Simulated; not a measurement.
# Run report: ScIr, single-point calculation

ScIr (2 atoms in the cell), computed with DFT, r2SCAN, dispersion d3bjatm, plane waves, PAW, no spin polarisation.

The structure was built on a prototype by a generator; it need not be a known phase.

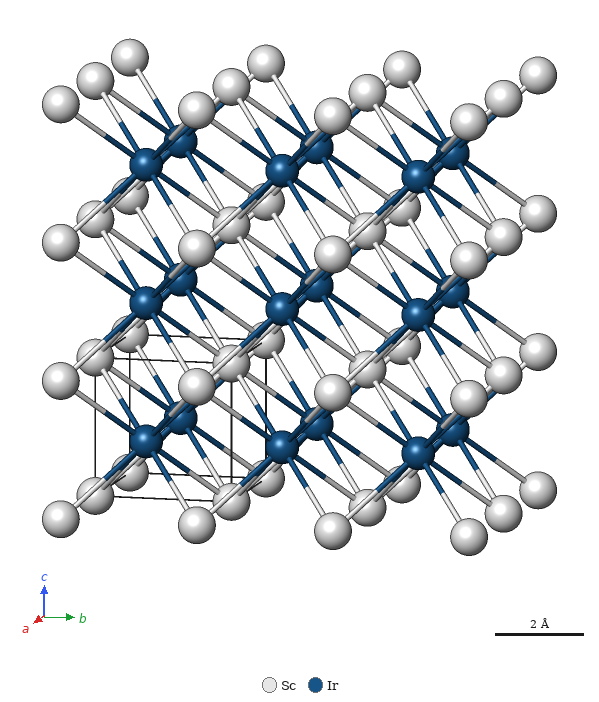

The structure (ball-and-stick view of the cell of the calculation, repeated 2 × 3 × 3, seen slightly off an axis). An atom can appear more than once, as a periodic image. Near neighbours in the periodic cell (some may lie outside the picture): Sc has 8 Ir at 2.78 Å; Ir has 8 Sc at 2.78 Å.

Input
```yaml
crystal:
  lattice:
    - [3.2059978656, 0.0, 0.0]
    - [0.0, 3.2059978656, 0.0]
    - [0.0, 0.0, 3.2059978656]
  atoms:
    - { symbol: Sc, position: [0.0, 0.0, 0.0] }
    - { symbol: Ir, position: [0.5, 0.5, 0.5] }
basis:
  ecutwfc: 500
  ecutrho_ratio: 4
kpoints:
  mp_grid: { grid: [10, 10, 10] }
hamiltonian:
  xc: r2scan
  dispersion: d3bjatm
scf:
  occupations: { method: gaussian, width: 0.05 }
  mixing: { algorithm: anderson, beta: 0.3, ndim: 8 }
output:
  forces: true
  stress: true
  write_density: true
  write_potential: true
  elf: true
  volumetric_format: npy
```

Machine: 4 threads of Arm Neoverse V1, 24 GiB of memory available, shared host.

Command:
```bash
dft run input.yaml --threads 4 --pin off --max-ram 9216MiB --backend cpu --events-out ev --progress --plain --runs-dir out
```

The program's output
```
Engine: dft, aarch64-unknown-linux-gnu
Pseudopotentials: kind: paw
Pseudopotential: Sc, paw, valence charge 11, recommended cutoff 500 eV (meta_gga), Sc.paw
Pseudopotential: Ir, paw, valence charge 17, recommended cutoff 500 eV (meta_gga), Ir.paw
Functional definition: r2SCAN
  parameter k0 = 0.174
  parameter k1 = 0.065
  parameter a1 = 4.9479
  exchange = r2scan_x(k0 = k0, k1 = k1, a1 = a1)
  correlation = r2scan_c
Crystal: 2 atoms, lattice volume = 32.953 Å³
Basis set: ecut = 500 eV, 847 PW (Γ), exchange–correlation on 96×96×96 points (64 copies of the dense FFT grid, shifted against one another)
Bands: 18, of which v1, the nominal top of the filled ones, is band 14 counted from 1 (13 counted from 0)
Symmetry: 48 space group operations
Space group: Pm-3m (ITA 221), of the structure as read, at distance tolerance 3.2e-5 Å
k-points: 56 of 1000
Non-local potential: Sc, projectors of the file, l = 0: 3, l = 1: 2, l = 2: 3, l = 3: 1
Non-local potential: Ir, projectors of the file, l = 0: 3, l = 1: 2, l = 2: 2, l = 3: 1
PAW form: soft (Blöchl's): semilocal exchange-correlation on the pseudo side does not see the compensation charge
PAW frozen core: Sc, regenerated for the run's functional (the file was generated under x = pbe(κ = 0.804, μ = 0.2195149727645171), c = pbe(β = 0.06672455060314922))
PAW frozen core: Ir, regenerated for the run's functional (the file was generated under x = pbe(κ = 0.804, μ = 0.2195149727645171), c = pbe(β = 0.06672455060314922))
PAW one-centre angular grid: Sc, 590 points (default); XC on 160 Gauss nodes
PAW one-centre angular grid: Ir, 590 points (default); XC on 160 Gauss nodes
Initial density: superposition of atomic densities (neutral atoms: chi_scale 0, normalization atom), corrected by the library's trained network
Initial wavefunctions: pseudopotential atomic-orbital guess
Functional: x = r2scan, c = r2scan; τ floored in thin density (d = 2e-4 eV/Å³)
SCF iter   1: F=—  HF=-14091.941900 eV  |F-HF|=—  |Δ(HF+E_count)|=         —  Δρ=1.58e-2  dr2=1.19e-1  dr2_τ=5.88e-2  ethr=1.77e-3  ⟨swp⟩=4.0  Hψ=4047  notcnv=0
preconditioner: auto → none  [metal: Δε(μ)=0.045 eV  Ē_g=5.870 eV  σ=0.050 eV  W_gap=0.41  n_scr=6 (ndim 8)  ℏωp=22.4 eV  f_vac=0.000  D(μ)=1.15/eV (n_scr^D=6)  sad-step TF]
SCF iter   2: F=—  HF=-14091.989747 eV  |F-HF|=—  |Δ(HF+E_count)|=   4.78e-2  Δρ=8.87e-3  dr2=3.18e-2  dr2_τ=1.68e-3  ethr=4.25e-4  ⟨swp⟩=2.0  Hψ=1668  notcnv=0  defer=2  κ⁻¹=1.0e0(r=1)
SCF iter   3: F=—  HF=-14091.986710 eV  |F-HF|=—  |Δ(HF+E_count)|=   3.04e-3  Δρ=5.42e-3  dr2=7.69e-3  dr2_τ=1.51e-3  ethr=1.14e-4  ⟨swp⟩=2.1  Hψ=1525  notcnv=0  defer=2  κ⁻¹=4.5e-2(r=2)
SCF iter   4: F=—  HF=-14091.986199 eV  |F-HF|=—  |Δ(HF+E_count)|=   5.11e-4  Δρ=3.04e-3  dr2=1.06e-3  dr2_τ=1.63e-4  ethr=2.75e-5  ⟨swp⟩=2.1  Hψ=1218  notcnv=0  defer=2  κ⁻¹=1.7e-2(r=3)
SCF iter   5: F=—  HF=-14091.986416 eV  |F-HF|=—  |Δ(HF+E_count)|=   2.17e-4  Δρ=1.78e-3  dr2=2.68e-4  dr2_τ=4.46e-5  ethr=3.79e-6  ⟨swp⟩=2.1  Hψ=1237  notcnv=0  defer=2  κ⁻¹=7.7e-4(r=4)
SCF iter   6: F=—  HF=-14091.986602 eV  |F-HF|=—  |Δ(HF+E_count)|=   1.86e-4  Δρ=5.47e-4  dr2=2.56e-5  dr2_τ=5.74e-6  ethr=9.57e-7  ⟨swp⟩=2.9  Hψ=1708  notcnv=0  defer=2  κ⁻¹=2.4e-5(r=5)
SCF iter   7: F=—  HF=-14091.986637 eV  |F-HF|=—  |Δ(HF+E_count)|=   3.43e-5  Δρ=8.82e-5  dr2=8.74e-7  dr2_τ=8.61e-8  ethr=9.14e-8  ⟨swp⟩=2.8  Hψ=1769  notcnv=0  defer=2  κ⁻¹=4.8e-7(r=6)
SCF iter   8: F=—  HF=-14091.986637 eV  |F-HF|=—  |Δ(HF+E_count)|=   2.01e-7  Δρ=4.09e-5  dr2=1.84e-7  dr2_τ=1.64e-8  ethr=3.12e-9  ⟨swp⟩=2.3  Hψ=1350  notcnv=0  defer=2  κ⁻¹=1.9e-7(r=7)
SCF iter   9: F=-14091.986637 eV  HF=-14091.986637 eV  |F-HF|=6.92e-9  |Δ(HF+E_count)|=   5.89e-8  Δρ=6.84e-6  dr2=3.57e-9  dr2_τ=9.43e-10  ethr=3.57e-10  ⟨swp⟩=7.9  Hψ=6062  notcnv=0
SCF 1 converged in 9 iterations: F = -14091.986637 eV  dr2 = 3.57e-9
  greatest PAW one-centre occupation: 1.001 electrons in one spin orbital (limit 2), on the Ir atom at site 1 (counted from 0), in its partial waves of l = 1
```

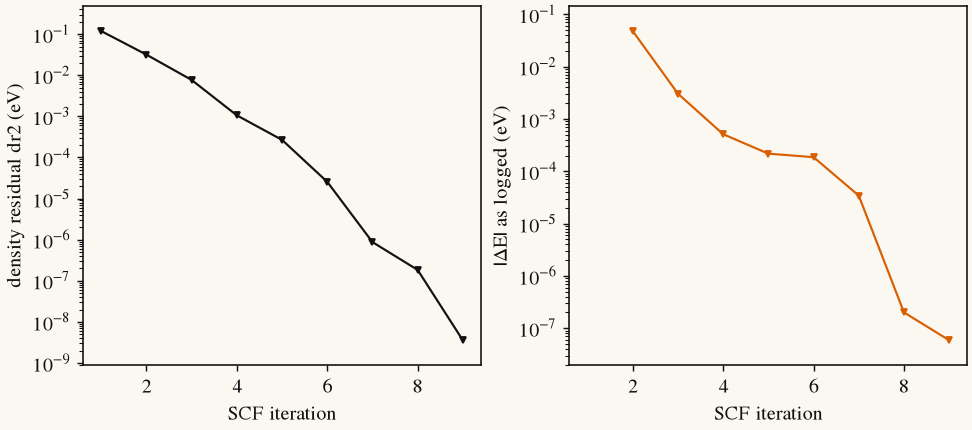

Convergence of the self-consistent field: density residual dr2 and size of the energy change against the SCF iteration. The residual falls at every step.

```
SCF converged after 9 iterations
Stability not checked: this state was not tested for a lower state beside it, because the mixer in use, unlike msr1, does not test its closes by its own steps (another_mixer; see scf.mixing.algorithm and scf.lower_state_search)
Free energy (F): -14091.986637 eV
Harris-Foulkes:  -14091.986637 eV  (|F-HF|=6.92e-9)
Internal energy: -14091.985091 eV  (E = F + TS)
E sigma→0 (E₀):  -14091.985864 eV
Entropy (-TS):   -0.001545 eV (-0.773 meV/atom)
Fermi energy:    18.212133 eV
--- Per-component energies (eV) ---
  E_band       = -301.523936
  E_kinetic    = 887.402296
  E_local      = -2017.534126  (includes V_loc(G=0)·N_el)
  E_nonlocal   = 155.209528
  E_hartree    = 741.109588
  E_xc         = -357.473761
  E_vxc        = -478.034721  (∫ρ·V_xc dr)
  E_paw        = -10213.709616  (= ΣΔE_a)
  E_vpaw       = -361.186240  (= ΣTr[D̂ρ^β])
  E_aug_tail   = -0.000002  (compensation charges beyond the density's cutoff)
  E_vtau       = 30.399978  (kinetic-family band-sum trace: ∫τ·v_τ [+ j·A + Jᵃ·Aᵃ] dr)
  E_ewald      = -3285.995940
  E_disp       = -0.437672  (pairwise vdW)
  E_core_change = -0.555385  (= ΣΔE_core)
  E_smearing   = -0.001545  (= −TS)
  E_closure    = 0.000000  (closes the sum)
  Σ components = -14091.986637   (vs F -14091.986637, Δ=0.00e0)
--- Forces (eV/Å), atoms counted from 1 ---
  atom   1  Sc    -0.00000000    -0.00000000     0.00000000
  atom   2  Ir     0.00000000    -0.00000000     0.00000000
  max |Σ_I F_I| component: 2.75e-29 eV/Å
--- Stress (GPa, compression-positive) ---
       -0.529344       0.000000       0.000000
        0.000000      -0.529344       0.000000
        0.000000       0.000000      -0.529344
  P = ⅓ Tr σ = -0.5293 GPa (-5.293 kbar)
--- Band table (eV; the first three rows and the last of 56) ---
  k-point 0: bands = ["-76.0212", "-33.2639", "-32.2732", "-32.2732", "-32.2732", "-10.8031", "-10.8031", "-10.8031", "9.6942", "12.9364", "12.9364", "16.0678", "16.0678", "16.0678", "20.6205", "20.6205", "22.6589", "22.6589"]
  k-point 1: bands = ["-76.0210", "-33.2668", "-32.2745", "-32.2725", "-32.2725", "-10.8334", "-10.8021", "-10.8021", "9.9006", "13.0187", "13.0792", "16.0148", "16.0148", "16.1153", "20.4282", "20.6689", "22.1925", "22.1925"]
  k-point 2: bands = ["-76.0204", "-33.2748", "-32.2775", "-32.2707", "-32.2707", "-10.9121", "-10.7997", "-10.7997", "10.4842", "13.2515", "13.4757", "15.8808", "15.8808", "16.2454", "19.9173", "20.7002", "21.3344", "21.3344"]
  k-point 55: bands = ["-76.0144", "-33.1840", "-32.3354", "-32.3354", "-32.3354", "-11.0364", "-11.0364", "-11.0364", "14.1284", "14.1284", "14.1284", "16.9647", "16.9647", "16.9647", "17.9590", "17.9590", "22.7826", "22.7856"]
```

File rho_z.tsv
```
# z_ang	rho[e/angstrom^3]
# format = dft-planar-average/11
# lattice	3.205997866	0.000000000	0.000000000
# lattice	0.000000000	3.205997866	0.000000000
# lattice	0.000000000	0.000000000	3.205997866
# sites	2
# site	21	0.000000000	0.000000000	0.000000000
# site	77	1.602998933	1.602998933	1.602998933
0.000000	9.740458e-1
0.133583	9.402969e-1
0.267166	8.402561e-1
0.400750	6.910901e-1
0.534333	5.410386e-1
0.667916	4.486668e-1
0.801499	4.557819e-1
0.935083	5.789027e-1
1.068666	7.980478e-1
1.202249	1.052606e0
1.335832	1.264404e0
1.469416	1.386670e0
1.602999	1.423361e0
1.736582	1.386670e0
1.870165	1.264404e0
2.003749	1.052606e0
2.137332	7.980478e-1
2.270915	5.789027e-1
2.404498	4.557819e-1
2.538082	4.486668e-1
2.671665	5.410386e-1
2.805248	6.910901e-1
2.938831	8.402561e-1
3.072415	9.402969e-1
```

File v_z.tsv
```
# z_ang	v_es[eV]	v_tot[eV]
# format = dft-planar-average/11
# xc	r2scan
# density_cutoff_ev	2000
# datasets	Sc=:simpson_from_first_knot:soft:shift=0	Ir=:simpson_from_first_knot:soft:shift=0
# lattice	3.205997866	0.000000000	0.000000000
# lattice	0.000000000	3.205997866	0.000000000
# lattice	0.000000000	0.000000000	3.205997866
# sites	2
# site	21	0.000000000	0.000000000	0.000000000
# site	77	1.602998933	1.602998933	1.602998933
0.000000	6.186254e0	-6.503050e0
0.133583	6.617592e0	-5.931851e0
0.267166	7.788756e0	-4.546583e0
0.400750	9.361152e0	-3.028385e0
0.534333	1.086476e1	-1.370204e0
0.667916	1.171133e1	-3.316099e-1
0.801499	1.149357e1	-6.960403e-1
0.935083	1.035283e1	-2.470310e0
1.068666	8.699782e0	-5.171487e0
1.202249	6.885799e0	-7.798119e0
1.335832	5.267641e0	-9.981967e0
1.469416	4.144231e0	-1.140230e1
1.602999	3.736797e0	-1.188332e1
1.736582	4.144231e0	-1.140230e1
1.870165	5.267641e0	-9.981967e0
2.003749	6.885799e0	-7.798119e0
2.137332	8.699782e0	-5.171487e0
2.270915	1.035283e1	-2.470310e0
2.404498	1.149357e1	-6.960403e-1
2.538082	1.171133e1	-3.316099e-1
2.671665	1.086476e1	-1.370204e0
2.805248	9.361152e0	-3.028385e0
2.938831	7.788756e0	-4.546583e0
3.072415	6.617592e0	-5.931851e0
```

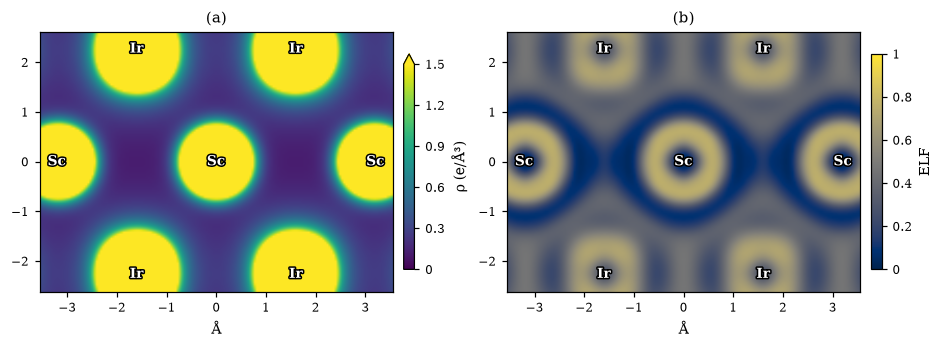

(a) valence pseudo-density; (b) electron localisation function on the (110) plane of the conventional cell. The section cuts through Sc and Ir sites. Sc–Ir (2.78 Å): the density is about 0.3 e/Å³ at the midpoint, with its minimum of 0.26 e/Å³ about 1.2 Å from Sc; the ELF is about 0.30 at the midpoint; no shared electron pair. Away from the nuclei the density in this plane falls to 0.12 e/Å³ at its lowest. The strong features right at Sc and Ir lie inside the PAW spheres (semicore, d or f shells) and say nothing about bonding. Core electrons are frozen (PAW), so the fields are smoothed inside the atomic spheres.

Results in brief

```json
{"quantity": "outcome", "value": "converged"}
{"quantity": "space group (tolerance 0.01 Å)", "value": "Pm-3m (221)"}
{"quantity": "electrons treated", "value": "28"}
{"quantity": "free energy", "value": "−14091.9866 eV"}
{"quantity": "Fermi energy", "value": "18.212 eV"}
{"quantity": "pressure", "value": "−0.53 GPa"}
{"quantity": "largest force (length of the vector)", "value": "under 0.001 eV/Å"}
{"quantity": "wall time", "value": "2.3 s (CPU time 7.8 s)"}
{"quantity": "peak memory", "value": "0.41 GiB"}
```

Notes

Settings chosen away from the usual ones: scf.mixing.algorithm = "anderson", scf.mixing.beta = 0.3, scf.mixing.ndim = 8, hamiltonian.dispersion = "d3bjatm". Spin–orbit coupling is left out, which matters for Ir.
